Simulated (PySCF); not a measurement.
# What a change does: NMR shielding calculation on C6H5F3

System: C6H5F3.
Method of the first run: GIAO PBE0/aug-cc-pVDZ NMR shielding, non-relativistic, gas phase (PySCF 2.14.0).

The geometry comes from this level: GFN2-xTB. Text and figures count atoms from 1; the logs count them from 0 in places.

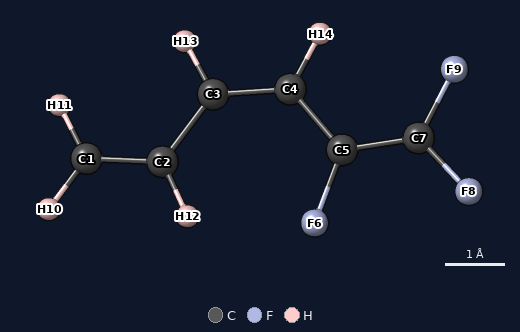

The structure as given in the input (ball-and-stick view, seen at a tilt; atoms are numbered from 1 in the order of the input). Bond lengths as drawn: C–C 1.33 to 1.44 Å, C–F 1.32 to 1.35 Å and C–H 1.08 Å.

### Input file, the first run
```
{"job": {"kind": "nmr", "xc": "PBE0", "basis": "aug-cc-pVDZ", "pop": true, "grid": 4}, "charge": 0, "multiplicity": 1}
C     -2.630796    -0.003848     1.136604
C     -1.344836     0.013803     0.787087
C     -0.927434    -0.051548    -0.588682
C      0.326485    -0.042676    -1.079348
C      1.569626     0.033847    -0.357313
F      1.573165     0.110456     0.988571
C      2.768836     0.033745    -0.956643
F      3.940708     0.101185    -0.343510
F      2.928891    -0.036169    -2.273950
H     -2.938749     0.044803     2.166397
H     -3.416797    -0.067369     0.401377
H     -0.585746     0.078017     1.550401
H     -1.733526    -0.115459    -1.308854
H      0.469495    -0.099259    -2.149282
```

The first line tells a small driver script what to run in PySCF; the rest is the geometry in Å.

Launched with:
```bash
OMP_NUM_THREADS=1 python <driver script> task.json out
```

Hardware: 1 CPU thread, shared host.

### Output (the first run)
```
coarse grid: 12880 points
cycle   1  E = -530.4619951256  dE =  1.523e+00  |g| = 7.790e-01  |ddm| = 1.973e+01
cycle   2  E = -530.1678923315  dE =  2.941e-01  |g| = 1.384e+00  |ddm| = 6.421e+00
cycle   3  E = -530.5887687473  dE = -4.209e-01  |g| = 1.313e-01  |ddm| = 4.369e+00
cycle   4  E = -530.5912440463  dE = -2.475e-03  |g| = 9.774e-02  |ddm| = 5.875e-01
cycle   5  E = -530.5935303476  dE = -2.286e-03  |g| = 1.517e-02  |ddm| = 2.532e-01
cycle   6  E = -530.5935801628  dE = -4.982e-05  |g| = 4.841e-03  |ddm| = 9.565e-02
cycle   7  E = -530.5935870264  dE = -6.864e-06  |g| = 1.229e-03  |ddm| = 1.765e-02
final grid: 336696 points
cycle   8  E = -530.6020166179  dE = -4.933e-05  |g| = 7.841e-03  |ddm| = 5.020e-01
cycle   9  E = -530.6020098683  dE =  6.750e-06  |g| = 1.029e-02  |ddm| = 9.202e-02
cycle  10  E = -530.6020311306  dE = -2.126e-05  |g| = 1.278e-03  |ddm| = 3.535e-02
cycle  11  E = -530.6020314370  dE = -3.064e-07  |g| = 2.437e-04  |ddm| = 5.553e-03
cycle  12  E = -530.6020314447  dE = -7.739e-09  |g| = 1.608e-04  |ddm| = 1.371e-03
cycle  13  E = -530.6020314518  dE = -7.059e-09  |g| = 3.163e-05  |ddm| = 4.955e-04
cycle  14  E = -530.6020314520  dE = -2.342e-10  |g| = 8.667e-06  |ddm| = 1.397e-04
converged SCF energy = -530.6020314520

GIAO shielding tensors (ppm)
atom      isotropic    diamagn.    paramagn.     s11        s22        s33       span
  0 C       75.414     229.345    -153.931    -23.761     78.811    171.192    194.954
  1 C       61.930     179.487    -117.557    -46.684     57.867    174.606    221.290
  2 C       66.191     218.655    -152.465    -20.649     61.976    157.245    177.894
  3 C       85.012     194.736    -109.724     -5.680     92.913    167.805    173.485
  4 C       63.699     226.855    -163.156     37.804     56.949     96.343     58.539
  5 F      368.505     478.823    -110.318    311.600    360.522    433.394    121.794
  6 C       38.721     251.179    -212.458     -9.372     51.137     74.397     83.770
  7 F      286.230     464.224    -177.994    266.029    293.603    299.058     33.029
  8 F      301.063     469.456    -168.393    282.110    305.836    315.242     33.132
  9 H       26.141      34.230      -8.088     23.627     25.429     29.368      5.742
 10 H       26.114      42.622     -16.508     22.941     25.970     29.430      6.489
 11 H       23.961      26.385      -2.424     20.154     21.120     30.609     10.454
 12 H       25.273      40.373     -15.100     23.069     23.692     29.060      5.991
 13 H       25.682      36.261     -10.579     22.446     24.521     30.078      7.632
```

The input of the second run differs as follows (lines with − go, lines with + come):
```diff
-"basis": "aug-cc-pVDZ"
+"basis": "pcSseg-1"
-"grid": 4
```

Predict how the results change.

The total energy of the second run is 73.6 kcal/mol higher, which measures the change of settings and not a stability. Of all shieldings, the largest change is that of C7, by −20.8 ppm. The number of SCF iterations is the same. The basis functions go from 252 to 178.

### Output (the second run)
```
coarse grid: 12880 points
cycle   1  E = -530.2726448622  dE =  1.487e+00  |g| = 8.249e-01  |ddm| = 3.617e+00
cycle   2  E = -529.9691840516  dE =  3.035e-01  |g| = 1.454e+00  |ddm| = 1.641e+00
cycle   3  E = -530.4077301294  dE = -4.385e-01  |g| = 1.365e-01  |ddm| = 1.198e+00
cycle   4  E = -530.4100708040  dE = -2.341e-03  |g| = 1.037e-01  |ddm| = 2.202e-01
cycle   5  E = -530.4125517991  dE = -2.481e-03  |g| = 1.594e-02  |ddm| = 9.261e-02
cycle   6  E = -530.4126051868  dE = -5.339e-05  |g| = 4.871e-03  |ddm| = 1.518e-02
cycle   7  E = -530.4126118478  dE = -6.661e-06  |g| = 1.367e-03  |ddm| = 5.656e-03
final grid: 128920 points
cycle   8  E = -530.4846606735  dE = -4.424e-05  |g| = 7.201e-03  |ddm| = 3.336e-02
cycle   9  E = -530.4846564467  dE =  4.227e-06  |g| = 9.094e-03  |ddm| = 1.261e-02
cycle  10  E = -530.4846725864  dE = -1.614e-05  |g| = 1.207e-03  |ddm| = 6.961e-03
cycle  11  E = -530.4846728274  dE = -2.410e-07  |g| = 1.884e-04  |ddm| = 9.369e-04
cycle  12  E = -530.4846728314  dE = -4.014e-09  |g| = 1.244e-04  |ddm| = 2.277e-04
cycle  13  E = -530.4846728351  dE = -3.646e-09  |g| = 3.097e-05  |ddm| = 1.243e-04
cycle  14  E = -530.4846728353  dE = -2.378e-10  |g| = 6.620e-06  |ddm| = 3.199e-05
converged SCF energy = -530.4846728353

GIAO shielding tensors (ppm)
atom      isotropic    diamagn.    paramagn.     s11        s22        s33       span
  0 C       56.374     252.802    -196.428    -51.668     62.606    158.183    209.850
  1 C       44.828     254.215    -209.387    -71.934     40.774    165.645    237.579
  2 C       48.682     253.017    -204.334    -45.205     45.055    146.197    191.402
  3 C       68.748     257.045    -188.298    -28.688     78.192    156.739    185.427
  4 C       45.816     247.400    -201.584     16.473     39.704     81.270     64.797
  5 F      366.535     475.920    -109.385    306.894    369.054    423.656    116.762
  6 C       17.899     250.536    -232.637    -35.530     32.798     56.428     91.958
  7 F      273.110     468.703    -195.593    251.549    280.430    287.351     35.802
  8 F      286.416     474.253    -187.838    260.546    293.025    305.676     45.130
  9 H       26.033      28.952      -2.919     23.434     25.202     29.464      6.031
 10 H       26.045      30.195      -4.150     22.814     25.590     29.731      6.917
 11 H       24.186      32.442      -8.256     20.718     21.030     30.810     10.092
 12 H       25.382      32.180      -6.797     23.325     23.840     28.982      5.657
 13 H       25.831      31.858      -6.027     22.331     25.316     29.846      7.515
```

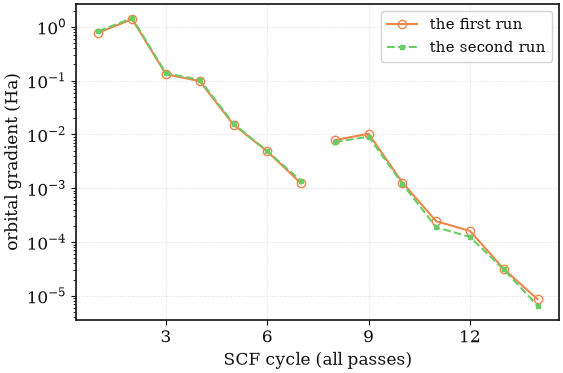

Convergence of the two runs: orbital gradient against the SCF cycle. A break in a curve parts two SCF passes (coarse and final grid). The first run takes 14 cycles in all, and the second run takes 14.

### The two runs side by side

| quantity | the first run | the second run |
| --- | --- | --- |
| outcome | converged | converged |
| total energy (hartree) | −530.602031 | −530.484673 |
| HOMO (eV) | −6.43 | −6.45 |
| LUMO (eV) | −1.65 | −1.64 |
| dipole moment (D) | 1.53 | 1.54 |
| shielding of C1 (ppm) | 75.4 | 56.4 |
| shielding of C2 (ppm) | 61.9 | 44.8 |
| shielding of C3 (ppm) | 66.2 | 48.7 |
| shielding of C4 (ppm) | 85.0 | 68.7 |
| shielding of C5 (ppm) | 63.7 | 45.8 |
| shielding of C7 (ppm) | 38.7 | 17.9 |
| shielding of F9 (ppm) | 301.1 | 286.4 |
| SCF iterations | 14 | 14 |
| basis functions | 252 | 178 |
| wall time (shared host) | 88 s | 27 s |

Hardware used for the timed runs behind this: one thread of Intel Xeon Platinum 8488C. The machines were shared with other jobs.
